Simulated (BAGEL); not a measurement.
**HF/STO-3G (density fitting with qzvpp-jkfit) run of CH3BClFO (methoxychlorofluoroborane)**

Aim: the vertical singlet–triplet gap of CH3BClFO (methoxychlorofluoroborane) at HF/STO-3G (density fitting with qzvpp-jkfit), from 2 runs. 

The calculation is run with BAGEL 1.2.2.

### 1 The structure to begin with

CH3BClFO has 8 atoms, charge 0, and is taken as a singlet. SMILES: `COB(F)Cl`. The coordinates come from a PBE0-D4/def2-TZVP relaxation. This is one conformer, not always the lowest.

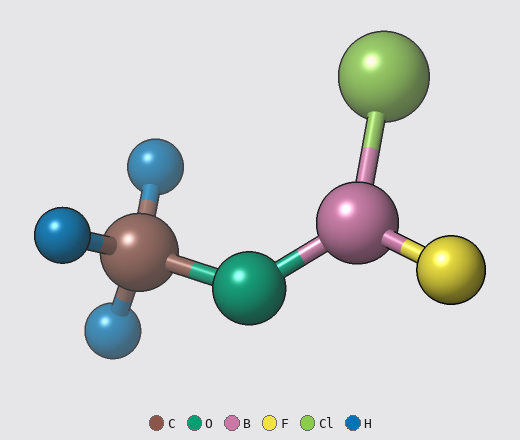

The structure, seen from a chosen angle (carbon brown, oxygen teal, boron pink, fluorine yellow, chlorine green, hydrogen blue).

### 2 A single-point energy at HF/STO-3G (density fitting with qzvpp-jkfit)

File input.json:

```json
{ "bagel" : [

{
  "title" : "molecule",
  "basis" : "sto-3g",
  "df_basis" : "qzvpp-jkfit",
  "angstrom" : true,
  "geometry" : [
    { "atom" : "C", "xyz" : [    0.662000,   -0.415400,    0.804600 ] },
    { "atom" : "O", "xyz" : [   -0.122300,   -0.654500,   -0.347500 ] },
    { "atom" : "B", "xyz" : [   -0.782400,    0.264900,   -1.051400 ] },
    { "atom" : "F", "xyz" : [   -1.466600,   -0.129900,   -2.108800 ] },
    { "atom" : "Cl", "xyz" : [   -0.801800,    1.985600,   -0.658500 ] },
    { "atom" : "H", "xyz" : [    1.700600,   -0.658800,    0.576000 ] },
    { "atom" : "H", "xyz" : [    0.308900,   -1.072800,    1.599700 ] },
    { "atom" : "H", "xyz" : [    0.593700,    0.623700,    1.130000 ] }
  ]
},
{ "title" : "hf" },
{ "title" : "print", "file" : "orbitals.molden", "orbitals" : true }

]}
```

The run is started by

```
$ BAGEL_NUM_THREADS=1 BAGEL input.json > input.out
```

Log:

```text
* using 1 threads per process

  ===============================================================
  ===============================================================

  *** Geometry ***

  { "atom" : "C", "xyz" : [      1.250999,     -0.784992,      1.520474 ] },
  { "atom" : "O", "xyz" : [     -0.231114,     -1.236826,     -0.656680 ] },
  { "atom" : "B", "xyz" : [     -1.478522,      0.500588,     -1.986858 ] },
  { "atom" : "F", "xyz" : [     -2.771472,     -0.245475,     -3.985054 ] },
  { "atom" : "Cl", "xyz" : [     -1.515182,      3.752240,     -1.244385 ] },
  { "atom" : "H", "xyz" : [      3.213668,     -1.244952,      1.088482 ] },
  { "atom" : "H", "xyz" : [      0.583736,     -2.027298,      3.022995 ] },
  { "atom" : "H", "xyz" : [      1.121930,      1.178622,      2.135391 ] },

  Number of auxiliary basis functions:      486

  Since a DF basis is specified, we compute 2- and 3-index integrals:
    o Being stored without compression. Storage requirement is 0.004 GB

  Number of basis functions:       32
  Number of electrons      :       48

    * METHOD: MOLECULE                             0.43

  *** RHF ***

  === Nuclear Repulsion ===
   212.3010692557

      * DIIS with orbital gradients will be used.

  === RHF iteration (sto-3g) ===
      0       -690.04357812          0.01816292           0.05
      1       -690.14441796          0.00497651           0.05
      2       -690.15125827          0.00088031           0.05
      3       -690.15161098          0.00018854           0.05
      4       -690.15162946          0.00005709           0.05
      5       -690.15163158          0.00001460           0.05
      6       -690.15163174          0.00000312           0.04
      7       -690.15163175          0.00000109           0.05
      8       -690.15163175          0.00000022           0.04
      9       -690.15163175          0.00000005           0.04
     10       -690.15163175          0.00000002           0.04
     11       -690.15163175          0.00000000           0.04
    * SCF iteration converged.

    * Permanent dipole moment:
           (   -0.468558,     0.566706,    -0.518477) a.u.

    * METHOD: HF                                   0.78

    * METHOD: PRINT                                0.00

  ===============================================================
```

Run time: 1.7 s. Hardware: 1 thread of Intel Xeon at 2.50GHz (Skylake/Cascade Lake), shared host.

### 3 The triplet

File job.json:

```json
{ "bagel" : [

{
  "title" : "molecule",
  "basis" : "sto-3g",
  "df_basis" : "qzvpp-jkfit",
  "angstrom" : true,
  "geometry" : [
    { "atom" : "C", "xyz" : [    0.662000,   -0.415400,    0.804600 ] },
    { "atom" : "O", "xyz" : [   -0.122300,   -0.654500,   -0.347500 ] },
    { "atom" : "B", "xyz" : [   -0.782400,    0.264900,   -1.051400 ] },
    { "atom" : "F", "xyz" : [   -1.466600,   -0.129900,   -2.108800 ] },
    { "atom" : "Cl", "xyz" : [   -0.801800,    1.985600,   -0.658500 ] },
    { "atom" : "H", "xyz" : [    1.700600,   -0.658800,    0.576000 ] },
    { "atom" : "H", "xyz" : [    0.308900,   -1.072800,    1.599700 ] },
    { "atom" : "H", "xyz" : [    0.593700,    0.623700,    1.130000 ] }
  ]
},
{ "title" : "uhf", "charge" : 0, "nopen" : 2 },
{ "title" : "print", "file" : "orbitals.molden", "orbitals" : true }

]}
```

The run is started by

```
$ BAGEL_NUM_THREADS=1 BAGEL job.json > job.out
```

Log:

```text
* using 1 threads per process

  ===============================================================
  ===============================================================

  *** Geometry ***

  { "atom" : "C", "xyz" : [      1.250999,     -0.784992,      1.520474 ] },
  { "atom" : "O", "xyz" : [     -0.231114,     -1.236826,     -0.656680 ] },
  { "atom" : "B", "xyz" : [     -1.478522,      0.500588,     -1.986858 ] },
  { "atom" : "F", "xyz" : [     -2.771472,     -0.245475,     -3.985054 ] },
  { "atom" : "Cl", "xyz" : [     -1.515182,      3.752240,     -1.244385 ] },
  { "atom" : "H", "xyz" : [      3.213668,     -1.244952,      1.088482 ] },
  { "atom" : "H", "xyz" : [      0.583736,     -2.027298,      3.022995 ] },
  { "atom" : "H", "xyz" : [      1.121930,      1.178622,      2.135391 ] },

  Number of auxiliary basis functions:      486

  Since a DF basis is specified, we compute 2- and 3-index integrals:
    o Being stored without compression. Storage requirement is 0.004 GB

  Number of basis functions:       32
  Number of electrons      :       48

    * METHOD: MOLECULE                             0.49

  *** Open-shell HF ***

  === Nuclear Repulsion ===
   212.3010692557

      * DIIS with orbital gradients will be used.

  === UHF iteration (sto-3g) ===
      0       -689.72355818          0.03315063           0.11
      1       -689.85490659          0.01119485           0.09
      2       -689.87294227          0.00453866           0.11
      3       -689.87703066          0.00191859           0.11
      4       -689.87795798          0.00033184           0.10
      5       -689.87800370          0.00017649           0.10
      6       -689.87801507          0.00009604           0.09
      7       -689.87802161          0.00004043           0.08
      8       -689.87802246          0.00000924           0.10
      9       -689.87802253          0.00000637           0.11
     10       -689.87802257          0.00000547           0.12
     11       -689.87802259          0.00000478           0.10
     12       -689.87802263          0.00000330           0.09
     13       -689.87802266          0.00000141           0.11
     14       -689.87802267          0.00000061           0.11
     15       -689.87802267          0.00000014           0.09
     16       -689.87802267          0.00000005           0.09
     17       -689.87802267          0.00000002           0.07
     18       -689.87802267          0.00000001           0.08
     19       -689.87802267          0.00000001           0.10
    * SCF iteration converged.

    * S^2 (UHF) is 2.0131

    * Permanent dipole moment:
           (   -1.478460,     1.688296,    -1.646452) a.u.

    * METHOD: UHF                                  2.20

    * METHOD: PRINT                                0.00

  ===============================================================
```

Wall time 3.3 s (1 thread of Intel Xeon at 2.50GHz (Skylake/Cascade Lake), shared host).

### 4 Results

Level: HF/STO-3G (density fitting with qzvpp-jkfit).

| quantity | value |
| --- | --- |
| singlet: total energy | -690.15163 Eh |
| singlet: dipole moment | 2.29 D |
| singlet: HOMO energy | -10.63 eV |
| singlet: LUMO energy | 8.34 eV |
| singlet: HOMO–LUMO gap | 18.97 eV |
| triplet: total energy | -689.87802 Eh |
| triplet: dipole moment | 7.07 D |
| triplet: ⟨S²⟩ | 2.013 |
| vertical energy of the triplet above the singlet | 7.445 eV |

**Reading.** At this shape the triplet lies 7.45 eV (718 kJ/mol) above the singlet. In a minimal basis such a difference can be off by several eV, whatever the method.
